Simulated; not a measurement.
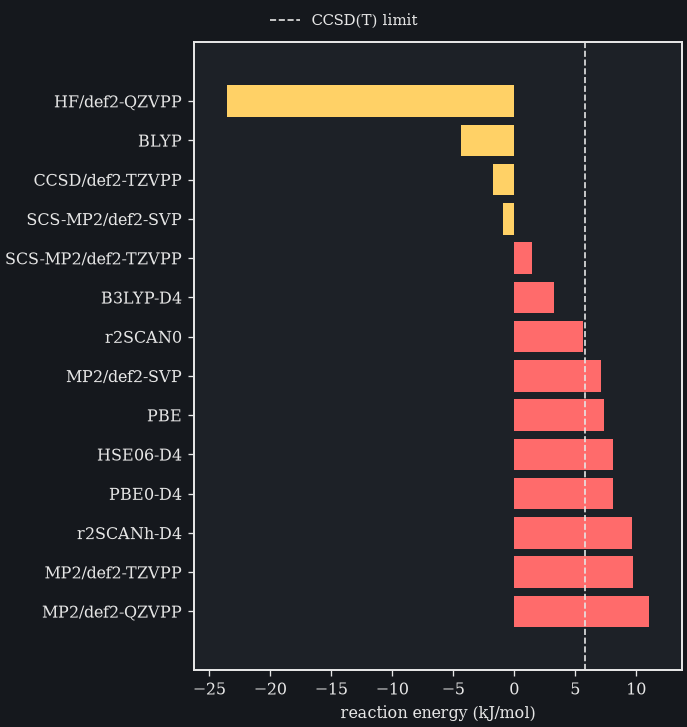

Electronic reaction energy of CH₅B₂Cl (BCBCl) + H₂ ([H][H]) → BH₂Cl (BCl) + CH₅B (BC) (SMILES in brackets) at several levels (functionals in def2-TZVPP unless a basis is named), isolated molecules at PBE0-D4 triple-zeta geometries, minima by their frequencies, no zero-point or thermal terms. The line is frozen-core CCSD(T) at the basis limit (MP2 extrapolated from triple and quadruple zeta, plus CCSD(T) less MP2 in a smaller set). No dispersion term is added to BLYP, r2SCAN0 and PBE. The distance of CCSD/def2-TZVPP, SCS-MP2/def2-SVP, SCS-MP2/def2-TZVPP, MP2/def2-SVP, MP2/def2-TZVPP and MP2/def2-QZVPP to the limit includes basis error.

> Which level comes closest to the line (CCSD(T) limit), and which misses most?

Closest r2SCAN0 (5.6 kJ/mol), against 5.8 kJ/mol; farthest HF/def2-QZVPP (−23.5 kJ/mol).

> What range do the values span, the line included?

From −23.5 kJ/mol (HF/def2-QZVPP) to 11.0 kJ/mol (MP2/def2-QZVPP).

Known limits of this run: one conformer of each flexible molecule.
